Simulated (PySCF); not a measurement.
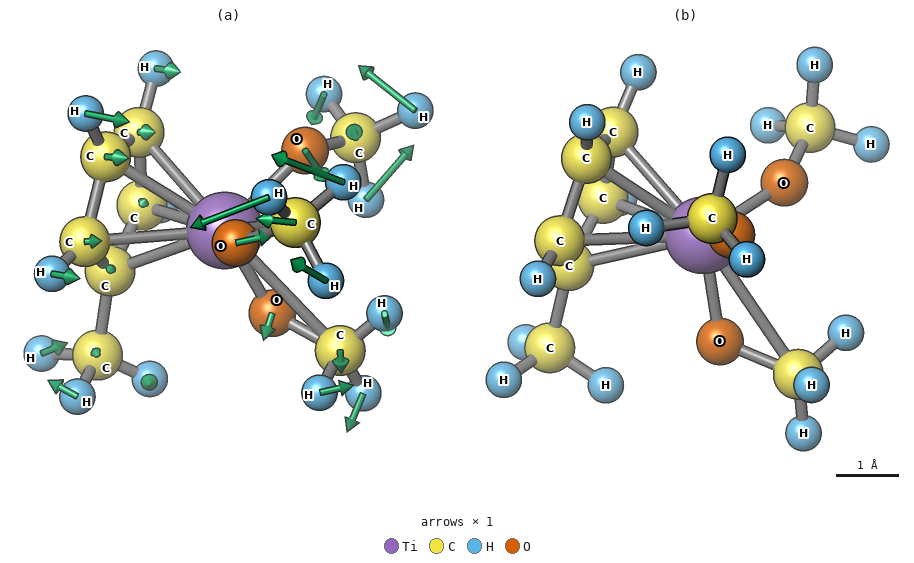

The structure of C9H16O3Ti before (left) and after (right) a relaxation, at one scale. The green arrows give the displacements, at their true length.

A ball-and-stick model, seen at a tilt.

The start comes from GFN2-xTB. Its atoms were then displaced at random by about 0.03 Å.

Computed with PBE0-D3(BJ)/def2-SVP geometry optimisation, gas phase (PySCF 2.14.0, density-fitted response routines). 

Describe what moved and what it gained.

The relaxation stopped without meeting its thresholds, so the last structure isn't shown to be converged. The energy falls by 227.2 kJ/mol in 40 geometry steps. An H atom moves most after the best rigid fit: 1.62 Å. By element the largest moves are H 1.62 Å, O 0.92 Å, C 0.73 Å, Ti 0.38 Å. Some distances before and after: C–Ti 2.853 → 3.062 Å, C–Ti 2.297 → 2.425 Å, O–Ti 1.668 → 1.787 Å, C–H 0.981 → 1.090 Å. Among the angles between lasting bonds that change: Ti–O–C 130.8° → 150.1°, Ti–O–C 135.7° → 150.0°, Ti–C–H 130.1° → 118.9°. Among other motions, torsion angles change about C–O by about 125°, O–Ti by about 80°, C–C by about 35°.

Timing: the PBE0-D3(BJ)/def2-SVP geometry optimisation behind this (29 atoms in its input) lasted 19 min of wall time on 2 threads of Intel Xeon 6975P-C, with a peak memory of 2.4 GiB. The host was shared with other jobs, which can slow a run.
